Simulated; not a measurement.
**Vibrations at V_B-H3 in BP (F-43m)**

Aim: the vibrational modes that V_B-H3 brings to BP (F-43m) at charge 0. Model: a cell of 64 host atoms with 1 B taken out and 3 H put in, relaxed beforehand.

Method: plane-wave PAW DFT, r2SCAN; finite-displacement force constants among the atoms nearest to a defect, the others at rest.

### Step 1. The starting structure

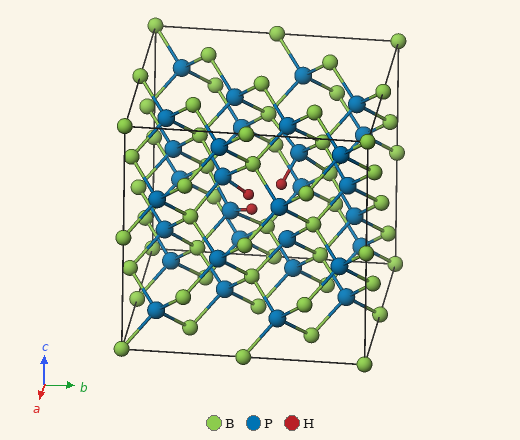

Start, viewed slightly off an axis; boron green, phosphorus blue, hydrogen red. Bonds to atoms that aren't drawn are left out. Some periodic images of atoms are drawn too.

The cell holds 66 atoms: 31 B, 32 P and 3 H. Its edges and angles: a = 9.073 Å, b = 9.073 Å, c = 9.073 Å, α = 90.0°, β = 90.0°, γ = 90.0°. It derives from BP (space group F-43m). Nearest the centre at fractional (0.500, 0.500, 0.500): H66 at 0.89 Å, H65 at 0.89 Å, H64 at 0.89 Å, P53 at 2.03 Å, P46 at 2.18 Å, P31 at 2.18 Å, P8 at 2.19 Å, B59 at 3.21 Å.

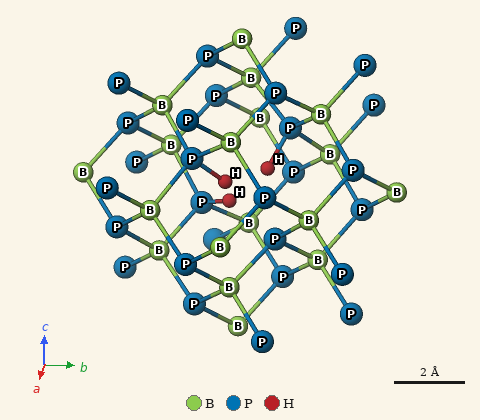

The atoms within 5 Å of the centre.

The cell's shortest repeat is 9.1 Å.

### Step 2. Vibrational modes, charge 0

Displacing only the atoms next to the defect is far cheaper than the whole cell and serves for modes that stay there; each atom costs up to six self-consistent solves.

The 7 atoms nearest to the defect's starting centre are displaced in turn, the others stay at rest.

File phon.q0/input.yaml:

```yaml
crystal:
  lattice:
    - [9.07280782, 0.0, 0.0]
    - [0.0, 0.0, -9.07280782]
    - [0.0, 9.07280782, 0.0]
  atoms:
    - { symbol: B, position: [-0.00110291819, -0.00093304075, 0.00080031125] }
    - { symbol: B, position: [-0.00130602268, 0.24934472076, 0.25025254187] }
    - { symbol: B, position: [0.2491775199, -0.00113104772, 0.25025893743] }
    - { symbol: B, position: [0.24905116486, 0.24922238433, -0.00029789136] }
    - { symbol: P, position: [0.12362441048, 0.12379773689, 0.375387385] }
    - { symbol: P, position: [0.121561077, 0.37453468616, 0.12271771354] }
    - { symbol: P, position: [0.37436628959, 0.12173126649, 0.12271409651] }
    - { symbol: P, position: [0.36168997855, 0.36185728025, 0.35912837535] }
    - { symbol: B, position: [-9.656624e-05, 6.507791e-05, 0.49999388013] }
    - { symbol: B, position: [5.03453e-06, 0.24922022449, 0.75064590832] }
    - { symbol: B, position: [0.24905502517, 0.00016995719, 0.75064908895] }
    - { symbol: B, position: [0.24799032559, 0.24816359773, 0.50055908098] }
    - { symbol: P, position: [0.12414424373, 0.1243106488, 0.87555802131] }
    - { symbol: P, position: [0.12450660524, 0.37487726261, 0.62498710762] }
    - { symbol: P, position: [0.3747040809, 0.12467679276, 0.62498401187] }
    - { symbol: P, position: [0.3747060311, 0.37487886446, 0.87519094572] }
    - { symbol: B, position: [-9.222628e-05, 0.49987544257, -0.00021097894] }
    - { symbol: B, position: [-0.00145598017, 0.74894124286, 0.25092608172] }
    - { symbol: B, position: [0.24448005081, 0.49877980223, 0.24570153989] }
    - { symbol: B, position: [0.24917600351, 0.74961222049, 0.00099785225] }
    - { symbol: P, position: [0.1235955965, 0.62396251251, 0.37590640505] }
    - { symbol: P, position: [0.12356396468, 0.87377552976, 0.12609212452] }
    - { symbol: P, position: [0.37429380621, 0.62421016833, 0.12551269216] }
    - { symbol: P, position: [0.37429233609, 0.87435413108, 0.37566152057] }
    - { symbol: B, position: [-0.0010393121, 0.49924048924, 0.50062434317] }
    - { symbol: B, position: [-0.00130281812, 0.74960997631, 0.75051965771] }
    - { symbol: B, position: [0.24801284472, 0.49930172025, 0.75168508815] }
    - { symbol: B, position: [0.24447562519, 0.75416880568, 0.50109387554] }
    - { symbol: P, position: [0.12363652254, 0.62447716118, 0.87605579807] }
    - { symbol: P, position: [0.12156149671, 0.87714964798, 0.62533847333] }
    - { symbol: P, position: [0.36171549137, 0.64074730508, 0.63799576072] }
    - { symbol: P, position: [0.37436792094, 0.87716102716, 0.87814306875] }
    - { symbol: B, position: [0.49970887849, 9.137497e-05, -0.00021593597] }
    - { symbol: B, position: [0.49861086256, 0.24464326305, 0.24570321512] }
    - { symbol: B, position: [0.74877535167, -0.00128534562, 0.25092940733] }
    - { symbol: B, position: [0.74943718574, 0.24934800661, 0.00099680315] }
    - { symbol: P, position: [0.62379646748, 0.1237631657, 0.37590884578] }
    - { symbol: P, position: [0.62404141773, 0.37446575275, 0.12551659696] }
    - { symbol: P, position: [0.87360451773, 0.12373111615, 0.12608813475] }
    - { symbol: P, position: [0.87418509707, 0.37445888725, 0.37565770683] }
    - { symbol: B, position: [0.49907574292, -0.00086842001, 0.50062438881] }
    - { symbol: B, position: [0.49912669168, 0.24820052868, 0.75166492676] }
    - { symbol: B, position: [0.74944460364, -0.00113181639, 0.75052048723] }
    - { symbol: B, position: [0.75401162746, 0.24463641936, 0.50109413766] }
    - { symbol: P, position: [0.62430501985, 0.12382146217, 0.87604335136] }
    - { symbol: P, position: [0.64058928412, 0.36190109321, 0.63797046938] }
    - { symbol: P, position: [0.87699007415, 0.12172371915, 0.6253363483] }
    - { symbol: P, position: [0.87698928584, 0.3745290773, 0.87814506225] }
    - { symbol: B, position: [0.49907481515, 0.49924540342, 0.00073704722] }
    - { symbol: B, position: [0.50020585257, 0.75059368532, 0.24927324126] }
    - { symbol: B, position: [0.7504222406, 0.50038070768, 0.24928025364] }
    - { symbol: B, position: [0.748772148, 0.74894285803, 0.00115328231] }
    - { symbol: P, position: [0.62878512608, 0.628959215, 0.37090404611] }
    - { symbol: P, position: [0.62300052108, 0.87506179841, 0.1248115141] }
    - { symbol: P, position: [0.87488666303, 0.62316532282, 0.12481270813] }
    - { symbol: P, position: [0.87488259064, 0.87504773757, 0.37670702385] }
    - { symbol: B, position: [0.49861146975, 0.75417647281, 0.75523216871] }
    - { symbol: B, position: [0.75401022058, 0.49877522974, 0.7552369364] }
    - { symbol: B, position: [0.7504141147, 0.75058264707, 0.49948665787] }
    - { symbol: P, position: [0.62379428266, 0.62396226152, 0.87610692404] }
    - { symbol: P, position: [0.62404331745, 0.87435258977, 0.62540518869] }
    - { symbol: P, position: [0.87418312038, 0.62420819325, 0.62540786106] }
    - { symbol: P, position: [0.87360799342, 0.87377682908, 0.87613686205] }
    - { symbol: H, position: [0.46158659534, 0.46174976544, 0.41788608772] }
    - { symbol: H, position: [0.46167306153, 0.58211248457, 0.53805606364] }
    - { symbol: H, position: [0.58210695618, 0.46191807944, 0.53795742277] }
  host:
    repeats: [2, 2, 2]
    atoms:
      - { symbol: B, position: [0.0, 0.0, 0.0] }
      - { symbol: B, position: [0.0, 0.5, 0.5] }
      # ... 6 more atoms of the perfect host
basis:
  ecutwfc: 500
  xc_grid: 2
hamiltonian:
  xc: r2scan
kpoints:
  mp_grid: { grid: [1, 1, 1] }
scf:
  occupations: { method: fermi_dirac, width: 0.01 }
  max_iter: 80
output: {}
checkpoint:
  read: "../q0.relax_smeared.run"
  write: "../phon.q0.run"
  compress: false
  write_wavefunctions: false
  write_every: 100000
phonons:
  supercell: [1, 1, 1]
  displaced_sites: [7, 30, 45, 52, 63, 64, 65]
```

Started as:

```bash
$ dft run input.yaml --threads 4 --pin off --max-ram 7536MiB --backend cpu --events-out ev --progress --plain --runs-dir out
```

Numbers of over 12 decimals in the logs are rounded to 6 here.

Log:

```text
[... repeated set-up lines and file paths are left out, and long positions are rounded to six places ...]
Warning: basis.xc_grid 2: finite-displacement phonons take 5 at the least, and a number is run as typed, so the frequencies can be off [figures from the program's tests cut]
Engine: dft, aarch64-unknown-linux-gnu
Pseudopotentials: kind: paw
Pseudopotential: B, paw, valence charge 3, recommended cutoff 500 eV (meta_gga), B.paw
Pseudopotential: P, paw, valence charge 5, recommended cutoff 500 eV (meta_gga), P.paw
Pseudopotential: H, paw, valence charge 1, recommended cutoff 500 eV (meta_gga), H.paw
Functional definition: r2SCAN
  parameter k0 = 0.174
  parameter k1 = 0.065
  parameter a1 = 4.9479
  exchange = r2scan_x(k0 = k0, k1 = k1, a1 = a1)
  correlation = r2scan_c
Crystal: 66 atoms, lattice volume = 746.836 Å³
Basis set: ecut = 500 eV, 18949 PW (Γ), exchange–correlation on 144×144×144 points (8 copies of the dense FFT grid, shifted against one another)
Bands: 194, of which v1, the nominal top of the filled ones, is band 128 counted from 1 (127 counted from 0)
Symmetry: 1 space group operations
k-points: 1
Non-local potential: B, projectors of the file, l = 0: 2, l = 1: 2, l = 2: 1
Non-local potential: P, projectors of the file, l = 0: 2, l = 1: 2, l = 2: 2
Non-local potential: H, projectors of the file, l = 0: 2, l = 1: 1
PAW form: soft (Blöchl's): semilocal exchange-correlation on the pseudo side does not see the compensation charge
PAW frozen core: B, regenerated for the run's functional (the file was generated under x = pbe(κ = 0.804, μ = 0.219515), c = pbe(β = 0.066725))
PAW frozen core: P, regenerated for the run's functional (the file was generated under x = pbe(κ = 0.804, μ = 0.219515), c = pbe(β = 0.066725))
PAW one-centre angular grid: B, 302 points (default); XC on 160 Gauss nodes
PAW one-centre angular grid: P, 302 points (default); XC on 160 Gauss nodes
PAW one-centre angular grid: H, 302 points (default); XC on 160 Gauss nodes
Initial density: read from a saved state, or passed on in memory by an earlier SCF of this step, an earlier step, the calling program or the single point that the run made first
Initial wavefunctions: those read from a saved state, or passed on in memory by an earlier step or the calling program
Functional: x = r2scan, c = r2scan; τ floored in thin density (d = 2e-4 eV/Å³)
iter 1 solved again at ethr=5.61e-12 eV; its pass at ethr=3.10e-3 eV (dr2=1.44e-8 eV) is discarded
SCF iter   1: F=—  HF=-29215.259215 eV  |F-HF|=—  |Δ(HF+E_count)|=         —  Δρ=1.68e-6  dr2=1.44e-8  dr2_τ=4.95e-10  ethr=5.61e-12  ⟨swp⟩=2.0  Hψ=545  notcnv=0
preconditioner: auto → Resta (q_TF=auto, 2.282 Å⁻¹)  ε∞=4.6  [insulator: Δε(μ)=0.835 eV  Ē_g=11.526 eV  σ=0.010 eV  W_gap=1.00  n_scr=146 (ndim 8)  ℏωp=21.7 eV  f_vac=0.000  D(μ)=0.00/eV (n_scr^D=0)  ε∞_Penn≈4.6]
SCF iter   2: F=—  HF=-29215.259215 eV  |F-HF|=—  |Δ(HF+E_count)|=   9.09e-9  Δρ=1.06e-6  dr2=5.92e-9  dr2_τ=1.92e-10  ethr=5.61e-12  ⟨swp⟩=2.0  Hψ=280  notcnv=0
SCF iter   3: F=-29215.259215 eV  HF=-29215.259215 eV  |F-HF|=1.35e-10  |Δ(HF+E_count)|=   6.32e-9  Δρ=6.15e-8  dr2=1.89e-11  dr2_τ=3.92e-11  ethr=1.00e-12  ⟨swp⟩=5.0  Hψ=809  notcnv=0
SCF 1 converged in 3 iterations: F = -29215.259215 eV  dr2 = 1.89e-11
[...]
SCF 2 converged in 2 iterations: F = -29215.259215 eV  dr2 = 6.74e-12
[...]
SCF 3 converged in 7 iterations: F = -29215.259122 eV  dr2 = 5.30e-13
[...]
SCF 4 converged in 3 iterations: F = -29215.259123 eV  dr2 = 5.83e-12
[...]
SCF 5 converged in 7 iterations: F = -29215.259138 eV  dr2 = 2.53e-13
[...]
SCF 6 converged in 4 iterations: F = -29215.259137 eV  dr2 = 4.23e-13
[...]
SCF 7 converged in 7 iterations: F = -29215.259124 eV  dr2 = 5.32e-13
[...]
SCF 8 converged in 3 iterations: F = -29215.259122 eV  dr2 = 5.65e-12
[...]
SCF 9 converged in 7 iterations: F = -29215.259122 eV  dr2 = 5.17e-13
[...]
SCF 10 converged in 3 iterations: F = -29215.259124 eV  dr2 = 5.40e-12
[...]
SCF 11 converged in 7 iterations: F = -29215.259123 eV  dr2 = 5.18e-13
[...]
SCF 12 converged in 3 iterations: F = -29215.259122 eV  dr2 = 5.44e-12
[...]
SCF 13 converged in 7 iterations: F = -29215.259137 eV  dr2 = 2.28e-13
[...]
SCF 14 converged in 4 iterations: F = -29215.259138 eV  dr2 = 4.01e-13
[...]
SCF 40 converged in 4 iterations: F = -29215.259138 eV  dr2 = 3.58e-13
[...]
SCF 41 converged in 7 iterations: F = -29215.259123 eV  dr2 = 4.55e-13
[...]
SCF 42 converged in 3 iterations: F = -29215.259122 eV  dr2 = 5.33e-12
[...]
SCF 43 converged in 7 iterations: F = -29215.259123 eV  dr2 = 5.17e-13
[...]
SCF 44 converged in 3 iterations: F = -29215.259122 eV  dr2 = 5.86e-12
SCF converged after 2 iterations
Free energy (F): -29215.259215 eV
Harris-Foulkes:  -29215.259215 eV  (|F-HF|=1.09e-11)
Internal energy: -29215.259215 eV  (E = F + TS)
E sigma→0 (E₀):  -29215.259215 eV
Fermi energy:    10.060182 eV
--- Per-component energies (eV) ---
  E_band       = 607.155642
  E_kinetic    = 3924.849269
  E_local      = -2221.072485  (includes V_loc(G=0)·N_el)
  E_nonlocal   = 1406.338777
  E_hartree    = 574.605481
  E_xc         = -2920.400442
  E_vxc        = -3470.175894  (∫ρ·V_xc dr)
  E_paw        = -20909.821345  (= ΣΔE_a)
  E_vpaw       = -340.376001  (= ΣTr[D̂ρ^β])
  E_aug_tail   = -0.001372  (compensation charges beyond the density's cutoff)
  E_vtau       = 158.382389  (kinetic-family band-sum trace: ∫τ·v_τ [+ j·A + Jᵃ·Aᵃ] dr)
  E_ewald      = -9066.278446
  E_core_change = -3.478653  (= ΣΔE_core)
  E_smearing   = -0.000000  (= −TS)
  E_closure    = -0.000000  (closes the sum)
  Σ components = -29215.259215   (vs F -29215.259215, Δ=0.00e0)
--- Forces (eV/Å), atoms counted from 1 ---
  atom   1  B      0.00037096     0.00000688    -0.00000804
  atom   2  B      0.00034131     0.00003917    -0.00024130
  [... 5 atoms left out ...]
  atom   8  P     -0.00009784     0.00008375     0.00030322
  [... 22 atoms left out ...]
  atom  31  P     -0.00041563     0.00016697    -0.00002961
  [... 14 atoms left out ...]
  atom  46  P     -0.00011531     0.00022114     0.00025671
  [... 3 atoms left out ...]
  atom  50  B      0.00035247     0.00028152    -0.00004562
  atom  51  B     -0.00036339    -0.00010793     0.00003225
  [... 1 atom left out ...]
  atom  53  P     -0.00026503     0.00052277     0.00050547
  [... 5 atoms left out ...]
  atom  59  B      0.00008814    -0.00000855    -0.00003428
  [... 4 atoms left out ...]
  atom  64  H      0.00016715    -0.00004764    -0.00022458
  atom  65  H     -0.00019757    -0.00006353     0.00014474
  atom  66  H     -0.00069143     0.00021440     0.00041394
  max |Σ_I F_I| component: 2.77e-3 eV/Å
--- Band table (eV) ---
  k-point 0: bands = ["-7.1206", "-5.6455", "-5.6453", "-5.5720", [... 186 left out ...] "16.2621", "16.3326", "16.3409", "16.3410"]
--- Phonons: 42 displaced members + reference (amplitude 0.0025 Å, Σ member SCF iterations 221) ---
  symmetry images taken by strict's conditions (phonons.symmetry_images: auto; settled by no image being taken that strict refuses)
  force constants formed among 7 of 66 sites (P 7, P 30, P 45, P 52, H 63, H 64, H 65); the other 59 at rest. The modes move the named sites alone.
  the frequencies, the zero-point energy and the sums are of the block with the acoustic sum rule laid on its rows. Row sums over every site: 4.4e-3 eV/Å² at the most
  transpose residual: 1.0e-4 eV/Å²
  largest component of a force at the reference: 6.9e-4 eV/Å on a named site, 9.8e-4 eV/Å on a site at rest
  frequencies among the named sites at Γ of the cell (cm⁻¹): 286.71 287.20 308.09 341.93 395.81 396.26 421.70 430.71 430.75 447.22 457.17 457.18 587.51 588.91 700.78 798.73 929.96 930.26 2406.00 2409.25 2551.96
  unstable modes among the named sites: 0
  frequencies as built, with no sum rule (cm⁻¹): 286.72 287.20 308.07 341.93 395.92 396.36 421.69 430.69 430.72 447.24 457.12 457.14 587.61 589.01 700.97 798.82 930.13 930.42 2406.27 2409.51 2552.22
  zero-point energy: 1.026843 eV/cell   skipped modes (ω ≤ 0): 0
  not written: the harmonic force-constant file, the file of eigenvectors (these modes' are written with the force constants), the density of states and the dispersion, which are of every site
```

It took 3.5 min on 4 threads of Arm Neoverse V2, shared host; peak memory 1.1 GiB; 14 min of CPU time.

Frequencies (cm⁻¹): 287, 287, 308, 342, 396, 396, 422, 431, 431, 447, 457, 457, 588, 589, 701, 799, 930, 930, 2406, 2409, 2552.

The highest modes, neighbours within 0.3 cm⁻¹ together, with the atoms that hold the largest share of the mass-weighted motion:

| mode (cm⁻¹) | modes | mostly on | share |
| --- | --- | --- | --- |
| 2552 | 1 | 3 H atoms | 0.98 |
| 2409 | 1 | 3 H atoms | 0.97 |
| 2406 | 1 | 3 H atoms | 0.97 |
| 930 | 2 | 3 H atoms | 0.98 |
| 799 | 1 | 3 H atoms | 0.87 |
| 701 | 1 | 3 H atoms | 0.90 |
| 589 | 1 | 3 H atoms | 0.59 |
| 588 | 1 | 2 H atoms | 0.56 |
| 457 | 2 | 3 P atoms | 0.99 |
| 447 | 1 | 3 P atoms | 0.98 |

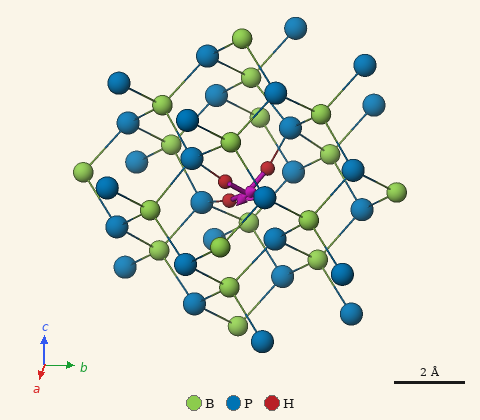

Displacements in the mode at 2552 cm⁻¹; arrows are exaggerated.

The same force constants with one atom's mass changed (harmonic; one of equivalent atoms and modes; a selection: the three modes with most weight on each atom were tried, and rows pass where the shift fits the atom's share).

| atom | mass (u) | new mass (u) | mode (cm⁻¹) | with the new mass (cm⁻¹) | old over new |
| --- | --- | --- | --- | --- | --- |
| H66 | 1.008 | 2.014 | 930 | 818 | 1.138 |

### Step 3. Outcome

| Quantity | Value |
| --- | --- |
| atoms displaced | 7 |
| highest modes | 2552, 2409, 2406, 930 (2 modes) cm⁻¹ |
| highest mode lies on | 3 H atoms, share 0.98 |

**Reading.** The highest mode among the displaced atoms lies at 2552 cm⁻¹, with a share of 0.98 on 3 H atoms. More than 3 % above the host's highest zone-centre mode (807 cm⁻¹, from a linear-response run of the host's unit cell, which may be at another functional or a lower cutoff, so it is good to some per cent) lie 2552 cm⁻¹ (3 H atoms), 2409 cm⁻¹ (3 H atoms), 2406 cm⁻¹ (3 H atoms), 930 cm⁻¹ (2 modes, 3 H atoms). A mode above the host's spectrum can't spread into the crystal, and holding atoms can only lower the highest mode, so that one is local unless the host has higher modes off the zone centre. In the relaxed cell the nearest neighbours of H64 are P8 at 1.39 Å, H65 at 1.54 Å and H66 at 1.54 Å. The highest mode is shared by several hydrogen atoms, so no shift for one replaced atom is given for it. Limits: harmonic modes at zero temperature, the far atoms held, one cell of 66 atoms sampled at the zone centre, and r2SCAN's own bond lengths, which move frequencies by a few per cent. The run warns that the grid of the exchange–correlation energy is coarse for finite displacements.

[Logs are printed without paths, hosts, clocks, repeated set-up lines and the standing remarks that a program may print on its own settings, such as how far it seeks lower states.]

[Hosts, paths, dates, database ids (printed as entryN), source tags and the programs' standing remarks are cut or masked in the printed files.]

[For some hosts the program warned that the k-mesh of the response run may be too coarse for force constants and the static dielectric constant; such warnings are not shown here.]
